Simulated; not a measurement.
# ZrSe2 (1T monolayer): band gap by G0W0 on LDA, part 2 of 2

How far does one-shot GW move the LDA gap of ZrSe2 (1T monolayer)?

LDA, then G0W0 on it, plane waves, PAW. Known limits of the many-body steps: finite bands, screening cutoff and k mesh; no spin-orbit coupling in G0W0; screening cutoff under 40 eV in some runs.

So far. Step 2 (Relaxing the structure): The program's warnings for this run: xc potential rough in thin density. Step 3 (Bands along the symmetry lines): Over mesh and path the gap is 0.293 eV, from k = Γ to k = (0.500, 0.000, 0.000). The least direct gap found is 1.000 eV, at k = Γ. The program's warnings for this run: xc potential rough in thin density.

In doubt: masses and optical values from hybrid runs of this build are listed as unsure (in some of the runs), which bears on the screening that GW takes from such a start.

## (4) G0W0 on the 6×6×1 mesh

G0W0 replaces the xc potential by a self-energy built once from the orbitals of the start. Levels are corrected in the window of bands that the input names, at points of the mesh.

This step: G0W0 on LDA, plane waves, PAW.

Input file input.yaml:

```yaml
crystal:
  lattice:
    - [3.7181811672, 0.0, 0.0]
    - [-1.8590905836, 3.2200393467, 0.0]
    - [0.0, 0.0, 29.4]
  atoms:
    - { symbol: Zr, position: [0.0, 0.0, 0.5] }
    - { symbol: Se, position: [0.3333333333, 0.6666666667, 0.5531120777] }
    - { symbol: Se, position: [0.6666666667, 0.3333333333, 0.4468879223] }
  periodic: [true, true, false]
kpoints:
  mp_grid: { grid: [6, 6, 1] }
hamiltonian:
  xc: lda
scf:
  occupations: { method: fixed }
  convergence: { dr2_threshold: 1.0e-10 }
gw:
  n_empty_bands: 418
  ecut_chi: 65.0
  qp_bands: [v2, c2]
  qp_kpoints: band_edges
  screening: { model: contour_deformation }
```

Launch:

```console
dft run input.yaml --threads 4 --pin off --max-ram 17510MiB --backend cpu --events-out ev --progress --plain --runs-dir out
```

Numbers of over 12 decimals in the logs are rounded to 6 here.

The program printed:

```text
[...]
Crystal: 3 atoms, lattice volume = 351.997 Å³
Basis set: ecut = 420 eV, 6879 PW (Γ)
Bands: 27, of which v1, the nominal top of the filled ones, is band 22 counted from 1 (21 counted from 0)
Symmetry: 12 space group operations
[...]
k-points: 7 of 36
[...]
SCF iter   1: F=—  HF=-14847.831509 eV  |F-HF|=—  |Δ(HF+E_count)|=         —  Δρ=2.12e-3  dr2=5.73e-3  ethr=1.77e-3  ⟨swp⟩=6.0  Hψ=778  notcnv=0  defer=20
[...]
SCF iter  10: F=-14847.827577 eV  HF=-14847.827577 eV  |F-HF|=9.09e-12  |Δ(HF+E_count)|=  1.96e-10  Δρ=7.22e-8  dr2=2.43e-11  ethr=1.00e-12  ⟨swp⟩=15.3  Hψ=935  notcnv=0
SCF 1 converged in 10 iterations: F = -14847.827577 eV  dr2 = 2.43e-11
[...]
G₀W₀ screening: q 1/7
[... further progress lines ...]
SCF converged after 10 iterations
Free energy (F): -14847.827577 eV
[...]
Internal energy: -14847.827577 eV  (E = F + TS)
E sigma→0 (E₀):  -14847.827577 eV
Fermi energy:    -5.680287 eV
[...]
--- Band table (eV; the first three rows and the last of 7) ---
  k-point 0: bands = [... 18 lower, -8.3531, -6.9956, -5.6803, -5.6803, -4.6808, -4.6808, -4.0824, -1.1813, ... 1 higher]
  k-point 1: bands = [... 18 lower, -8.2252, -7.4277, -6.4985, -6.4258, -4.7281, -3.8513, -3.5617, -2.0406, ... 1 higher]
  k-point 2: bands = [... 18 lower, -8.5911, -8.1908, -6.9453, -6.8232, -5.2018, -3.2409, -2.9850, -1.3322, ... 1 higher]
  k-point 6: bands = [... 18 lower, -9.3426, -7.9469, -7.9469, -7.8034, -3.8805, -3.2688, -3.2688, -1.1544, ... 1 higher]
--- G₀W₀: contour deformation, 8 samples at zero and on the imaginary axis and 2 off it, 36 q-points, 418 empty bands' worth ---
  eigenvalues of the whole cell's RPA ε∞ on this k-mesh (on a slab, of 1 + 4πα/V) = 1.1707, 6.7134, 6.7134; static W/v taken at q = 0 is 0.365886
  bands read: the sum over 440 bands ends inside a degenerate multiplet in 2 slots, whose members it reads at an even weight; the widest, k=0: bands 440 to 441 (counted from 1) at 1/2 each
  gw.qp_kpoints: band_edges: 6 of 7 stored k-points solved, in 1 pass; an edge of the gap read off the rows below is read off those points alone
    valence top: of the k-points left out ik 6 came nearest to being solved in a further pass, in band 22 (counted from 1, as in the quasiparticle table): it holds the edge there only if its correction is more favourable than any solved in that band by at least 2.096 eV; those differ by 0.150 eV
    conduction bottom: of the k-points left out ik 6 came nearest to being solved in a further pass, in band 23 (counted from 1, as in the quasiparticle table): it holds the edge there only if its correction is more favourable than any solved in that band by at least 1.507 eV; those differ by 0.105 eV
    ik  band        ε_KS         Σx   Σc(E_QP)       V_xc       Z   E_QP_lin       E_QP  E_QP is
     0    21     -5.6803   -17.5599     1.3719   -16.1235  0.6881    -5.7449    -5.7447  root
     0    22     -5.6803   -17.5599     1.3719   -16.1235  0.6881    -5.7449    -5.7447  root
     0    23     -4.6808   -10.6853    -4.8467   -16.2990  0.6723    -3.8423    -3.9140  root
     0    24     -4.6808   -10.6853    -4.8467   -16.2990  0.6723    -3.8423    -3.9140  root
     1    21     -6.4985   -16.8496     1.8775   -14.7937  0.6740    -6.6793    -6.6770  root
     1    22     -6.4258   -16.8373     1.1529   -15.6474  0.6786    -6.4629    -6.4628  root
     1    23     -4.7281   -10.4282    -4.5957   -15.7405  0.6732    -3.9544    -4.0116  root
     1    24     -3.8513   -11.2758    -4.8514   -16.8491  0.6584    -3.0676    -3.1295  root
     2    21     -6.9453   -17.1670     2.0484   -14.9476  0.6595    -7.1186    -7.1163  root
     2    22     -6.8232   -17.2705     1.6947   -15.4464  0.6728    -6.9538    -6.9526  root
     2    23     -5.2018   -10.1027    -4.2376   -15.0106  0.6802    -4.4863    -4.5316  root
     2    24     -3.2409   -10.9691    -5.7194   -17.4781  0.6477    -2.3712    -2.4513  root
     3    21     -7.2955   -17.0891     2.2256   -14.6391  0.6556    -7.5243    -7.5198  root
     3    22     -6.7822   -17.5563     1.9270   -15.4556  0.6753    -6.9584    -6.9560  root
     3    23     -5.3870   -10.3113    -4.0423   -15.0156  0.6813    -4.6854    -4.7250  root
     3    24     -3.0488   -11.0932    -6.1638   -18.0979  0.6397    -2.1107    -2.2079  root
     4    21     -7.5643   -16.8887     1.7326   -15.0898  0.6569    -7.6309    -7.6306  root
     4    22     -6.5684   -17.3735     1.9555   -15.2506  0.6714    -6.7378    -6.7358  root
     4    23     -4.3792   -10.2260    -4.9904   -15.9416  0.6626    -3.5950    -3.6541  root
     4    24     -3.9542   -10.5670    -4.4580   -15.6856  0.6647    -3.2493    -3.2935  root
     5    21     -7.8859   -17.1877     2.1670   -14.8853  0.6488    -8.0224    -8.0213  root
     5    22     -7.2658   -17.2840     2.1912   -14.9056  0.6555    -7.4563    -7.4530  root
     5    23     -4.4895   -10.5365    -4.4632   -15.6687  0.6686    -3.7712    -3.8204  root
     5    24     -3.3405   -10.5573    -5.4352   -16.7438  0.6503    -2.5211    -2.5892  root
```

Wall time 2.3 min (4 threads of Arm Neoverse V1, shared host); peak memory 2.6 GiB.

This step gave:

- bands summed: 440
- plane waves in the screening matrix: 465
- q-points in the mesh: 36
- G0W0 gap over the corrected points: 1.020 eV
- k of the valence top: 0, 0, 0
- k of the conduction bottom: 0, -0.5, 0
- starting gap on the mesh: 0.2933 eV
- Z at the valence top: 0.6881
- Z at the conduction bottom: 0.6813
- least direct G0W0 gap over the corrected points: 1.831 eV

Over 6 of 7 irreducible mesh points the G0W0 gap is 1.020 eV, from k = Γ to k = (0.000, -0.500, 0.000). The LDA gap of this run on the mesh is 0.293 eV. The two states that bound the G0W0 gap lie that far apart at the start, so the correction of the gap is 1.020 − 0.293 = +0.727 eV. The start of this run differs from the step before in occupations.

Labels follow the order of the start: v1 is the top filled band, c1 the lowest empty one; levels that stay degenerate share a row, the window can cut a multiplet, doubted levels are not marked in this list, bands outside the window were not corrected, and the list may be a part of the corrected levels. Levels before and after the correction, in eV, zero at the valence-band top of each column:

|  | conduction bottom | valence top |
| --- | --- | --- |
| Kohn-Sham | 0.29 | 0.00 |
| G0W0 | 1.02 | 0.00 |

|  | level | occupation | energy (eV) |
| --- | --- | --- | --- |
| Kohn-Sham | Γ v2-v1 | 2 | 0.000 |
| Kohn-Sham | Γ c1-c2 | 0 | 0.999 |
| Kohn-Sham | (0 -0.5 0) v2 | 2 | -1.615 |
| Kohn-Sham | (0 -0.5 0) v1 | 2 | -1.102 |
| Kohn-Sham | (0 -0.5 0) c1 | 0 | 0.293 |
| Kohn-Sham | (0 -0.5 0) c2 | 0 | 2.631 |
| G0W0 | Γ v2-v1 | 2 | 0.000 |
| G0W0 | Γ c1-c2 | 0 | 1.831 |
| G0W0 | (0 -0.5 0) v2 | 2 | -1.775 |
| G0W0 | (0 -0.5 0) v1 | 2 | -1.211 |
| G0W0 | (0 -0.5 0) c1 | 0 | 1.020 |
| G0W0 | (0 -0.5 0) c2 | 0 | 3.537 |

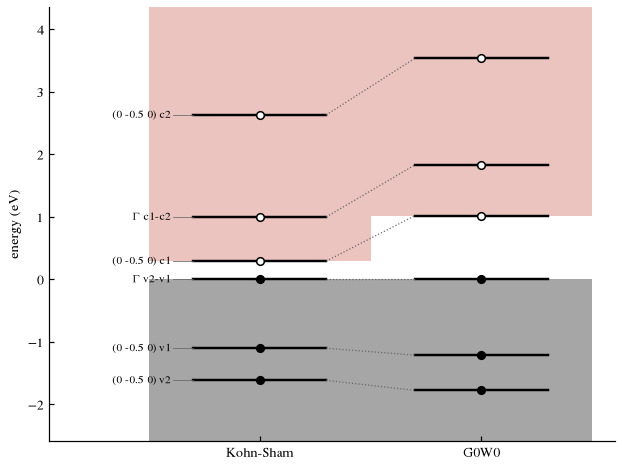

Levels before and after the correction. Shaded: valence and conduction bands. Filled marks are occupied levels, open marks empty ones.

The parts of the quasiparticle energy for the two states that bound the G0W0 gap, in eV on the run's own scale (QP = start + Σx + Σc − Vxc, with Σc at the quasiparticle energy):

| edge | k | band | start | Σx | Σc | Vxc | Z | QP |
| --- | --- | --- | --- | --- | --- | --- | --- | --- |
| valence top | Γ | 21 | −5.680 | −17.560 | 1.372 | −16.123 | 0.688 | −5.745 |
| conduction bottom | (0.000, -0.500, 0.000) | 23 | −5.387 | −10.311 | −4.042 | −15.016 | 0.681 | −4.725 |

## (5) Spin-orbit coupling

This run has two-component orbitals with spin-orbit coupling.

This step: DFT, LDA with spin-orbit coupling, plane waves, PAW.

input.yaml, the sections that differ from step 4:

```yaml
kpoints:
  mp_grid: { grid: [6, 6, 1] }
  band_path:
    path: [[0.0, 0.0, 0.0], [0.5, 0.0, 0.0], [0.3333333333, 0.3333333333, 0.0]]
    npoints: 1
scf:
  occupations: { method: fermi_dirac, width: 0.02 }
  n_extra_bands: 10
magnetization:
  noncollinear: true
  spin_orbit: true
output:
  eigenvalues: true
  forces: true
  stress: true
# crystal, hamiltonian: as in step 4
# gw: removed
```

The program printed:

```text
[...]
non-collinear run that drives no moment, with spin-orbit: no starting moment large enough to seed its density (crystal.atoms[].spin), no starting occupations that ask for one, no magnetisation constraint and no magnetic field, so the semilocal B_xc is pinned to zero
Crystal: 3 atoms, lattice volume = 351.997 Å³
Basis set: ecut = 420 eV, 6879 PW (Γ)
Bands: 54, of which v1, the nominal top of the filled ones, is band 44 counted from 1 (43 counted from 0)
Symmetry: 12 space group operations + 12 with time reversal
[...]
k-points: 7 of 36
Projection manifold: j_resolved (fully-relativistic pseudo-atomic orbitals)
[...]
SCF iter   1: F=—  HF=-14849.575804 eV  |F-HF|=—  |Δ(HF+E_count)|=         —  Δρ=1.82e-2  dr2=1.77e0  dr2_m=0.00e0 (ungated)  ethr=3.10e-3  |M|=0.00e0 ∫|m|=0.00e0 μB  |m|>n=0.0e0 m-floor=0.0e0 τ_xc=0.0e0  β_m=0.30  ⟨swp⟩=14.0  Hψ=1237  notcnv=0
[...]
spin=Noncollinear: Resta preconditioning applied to the charge; magnetization (m_x, m_y, m_z) channels mix plain (no charge-response kernel on spin).
SCF iter   2: F=—  HF=-14849.123859 eV  |F-HF|=—  |Δ(HF+E_count)|=   4.52e-1  Δρ=9.92e-3  dr2=4.78e-1  dr2_m=0.00e0 (ungated)  ethr=3.10e-3  |M|=0.00e0 ∫|m|=0.00e0 μB  |m|>n=0.0e0 m-floor=0.0e0 τ_xc=0.0e0  β_m=0.44  ⟨swp⟩=3.1  Hψ=324  notcnv=0  defer=30
[...]
SCF iter   9: F=-14848.960577 eV  HF=-14848.960577 eV  |F-HF|=1.39e-8  |Δ(HF+E_count)|=   7.26e-8  Δρ=1.76e-6  dr2=2.15e-8  dr2_m=0.00e0 (ungated)  ethr=2.27e-10  |M|=0.00e0 ∫|m|=0.00e0 μB  |m|>n=0.0e0 m-floor=0.0e0 τ_xc=0.0e0  ⟨swp⟩=18.9  Hψ=1172  notcnv=0
SCF 1 converged in 9 iterations: F = -14848.960577 eV  dr2 = 2.15e-8
[...]
SCF converged after 9 iterations
Magnetization: |M| = 0.0000 μB,  M = (+0.0000, +0.0000, +0.0000) μB
Absolute magnetization: 0.0000 μB (∫|m|)
  site 0: m = (+0.0000, +0.0000, +0.0000) μB, |m| = 0.0000 μB  (R = 1.09 Å)
  site 1: m = (+0.0000, +0.0000, +0.0000) μB, |m| = 0.0000 μB  (R = 1.09 Å)
  site 2: m = (+0.0000, +0.0000, +0.0000) μB, |m| = 0.0000 μB  (R = 1.09 Å)
Free energy (F): -14848.960577 eV
[...]
Internal energy: -14848.959987 eV  (E = F + TS)
E sigma→0 (E₀):  -14848.960282 eV
Entropy (-TS):   -0.000589 eV (-0.196 meV/atom)
Fermi energy:    -5.459255 eV
[...]
--- Forces (eV/Å), atoms counted from 1 ---
  atom   1  Zr     0.00000000    -0.00000000     0.00000000
  atom   2  Se     0.00000000     0.00000000     0.01176047
  atom   3  Se    -0.00000000    -0.00000000    -0.01176047
  max |Σ_I F_I| component: 9.25e-18 eV/Å
--- 2D stress c σ (N/m, compression-positive) ---
        0.010579      -0.000000       0.000000
       -0.000000       0.010579       0.000000
        0.000000       0.000000       0.000000
  P = ½ c Tr σ = 0.0106 N/m
--- Band table (eV; the first three rows and the last of 7) ---
  k-point 0: bands = [... 40 lower, -5.8179, -5.8179, -5.5138, -5.5138, -4.6819, -4.6819, -4.6720, -4.6720, ... 6 higher]
  k-point 1: bands = [... 40 lower, -6.5663, -6.5663, -6.3377, -6.3377, -4.7233, -4.7233, -3.8501, -3.8501, ... 6 higher]
  k-point 2: bands = [... 40 lower, -7.0206, -7.0206, -6.7457, -6.7457, -5.1964, -5.1964, -3.2405, -3.2405, ... 6 higher]
  k-point 6: bands = [... 40 lower, -7.9410, -7.9410, -7.7720, -7.7720, -3.8763, -3.8763, -3.3102, -3.3102, ... 6 higher]
```

Elapsed: 12 s, on 4 threads; peak memory 1.4 GiB; 45 s of CPU time.

Numbers from this step:

```yaml
gap: 0.1319 eV
valence_top_at: Γ
conduction_bottom_at: M
least_direct_gap: 0.8319 eV
cell_height: 29.4 Å
thickness_between_outer_atoms: 3.123 Å
ionisation_potential_top_face: 5.514 eV
electron_affinity_top_face: 5.382 eV
```

Over mesh and listed points the gap is 0.132 eV, from k = Γ to k = (0.500, 0.000, 0.000). The least direct gap found is 0.832 eV, at k = Γ. LDA+SOC against LDA: 0.132 − 0.293 = −0.161 eV, with the same mesh, set of files (read in its fully relativistic form for the spin-orbit run) and cutoff, and both edges at the same k points. The spin-orbit run sees mesh and listed points alone, so its gap is an upper bound: the coupling can move an edge off these points, and the change over the zone, its sign included where it is small, is not known.

## (6) Side by side

Each gap is the least one over the points named; times are wall times on shared hosts, not benchmarks. A G0W0 time includes the run's own self-consistent start. Runs with listed points see these and the mesh alone, so an edge that moves elsewhere is missed. Rows marked * are further runs, not shown as steps, whose inputs differ from the G0W0 step on the same start in the columns given; solver thresholds can differ too. Symmetry makes (0.500, 0.000, 0.000) and (0.000, -0.500, 0.000) one point.

| level | mesh | files, cutoff | bands summed, screening | points | gap (eV) | valence top | conduction bottom | least direct gap (eV) | time |
| --- | --- | --- | --- | --- | --- | --- | --- | --- | --- |
| LDA | 6×6×1 | soft_2 PAW, 420 eV | - | mesh and path | 0.293 | Γ | (0.500, 0.000, 0.000) | 1.000 | 3.6 s |
| LDA+SOC | 6×6×1 | soft_2 PAW, 420 eV | - | mesh and listed points | 0.132 | Γ | (0.500, 0.000, 0.000) | 0.832 | 12 s |
| G0W0@LDA* | 6×6×1 | soft_2 PAW, 420 eV | 194, 36 eV | 6 of 7 irreducible mesh points | 0.926 | Γ | (0.000, -0.500, 0.000) | 1.709 | 34 s |
| G0W0@LDA | 6×6×1 | soft_2 PAW, 420 eV | 440, 65 eV | 6 of 7 irreducible mesh points | 1.020 | Γ | (0.000, -0.500, 0.000) | 1.831 | 2.3 min |

## (7) Summary of results

```yaml
lda_gap_over_mesh_and_path: 0.293 eV, from k = Γ to k = (0.500, 0.000, 0.000)
g0w0_lda_gap_over_6_of_7_irreducible_mesh_points: 1.020 eV, from k = Γ to k = (0.000, -0.500, 0.000)
lda_soc_gap_over_mesh_and_listed_points: 0.132 eV
gw_settings: 6×6×1 mesh, 418 empty bands, screening to 65 eV
known_limits: finite bands, screening cutoff and k mesh; no spin-orbit coupling in G0W0; screening cutoff under 40 eV in some runs
```

What this shows: Over 6 of 7 irreducible mesh points the G0W0 gap is 1.020 eV, from k = Γ to k = (0.000, -0.500, 0.000). The LDA gap of this run on the mesh is 0.293 eV. The two states that bound the G0W0 gap lie that far apart at the start, so the correction of the gap is 1.020 − 0.293 = +0.727 eV. The valence state moves by −5.745 − (−5.680) = −0.065 eV and the conduction state by −4.725 − (−5.387) = +0.662 eV, on the run's own scale; with 194 bands the edge states move by +0.229 and +0.862 eV, so the split between the edges depends on the bands and cutoff. Both edges that LDA shows over mesh and path lie at k points where levels were corrected. Levels at other points were not corrected, so a lower G0W0 gap elsewhere in the zone is not ruled out. From 194 bands and 36 eV to 440 bands and 65 eV the gap moves by 1.020 − 0.926 = +0.094 eV; bands and screening cutoff rise together, so their parts are not told apart. Two runs can't test a law of convergence, so the limit is not known. G0W0 on other starts in this series, not shown as steps and not all at these settings: 1.461 eV on HSE06 (6×6×1, soft_2 PAW, 216 bands, 39 eV). LDA+SOC against LDA: 0.132 − 0.293 = −0.161 eV, with the same mesh, set of files (read in its fully relativistic form for the spin-orbit run) and cutoff, and both edges at the same k points. The spin-orbit run sees mesh and listed points alone, so its gap is an upper bound: the coupling can move an edge off these points, and the change over the zone, its sign included where it is small, is not known. What spin-orbit coupling does to the G0W0 levels was not computed, so no sum with the G0W0 gap is formed. The G0W0 runs are scalar-relativistic. No pair of G0W0 runs that differ in the mesh alone is shown (6×6×1 is a supercell whose nearest images lie 22 Å apart), so the error from the mesh is not known here. G0W0 is shown with one set of atomic data (soft_2 PAW), so the error from the files is not known here. A screening cutoff under 40 eV is crude: G0W0@LDA with 194 bands at 36 eV.

[Paths, hosts, dates, memory and timing lines, banners, echoed tables and standing remarks are left out of the program output.]

[Logs are printed without paths, hosts, clocks, repeated set-up lines and the standing remarks that a program may print on its own settings, such as how far it seeks lower states.]

[Runs of the session that timed out or met a known fault of the program may be left out.]

[Cells called generated may have been cut or substituted from an entry of the Crystallography Open Database or the Materials Project.]

[Hosts, paths, dates, database ids (printed as entryN), source tags and the programs' standing remarks are cut or masked in the printed files.]
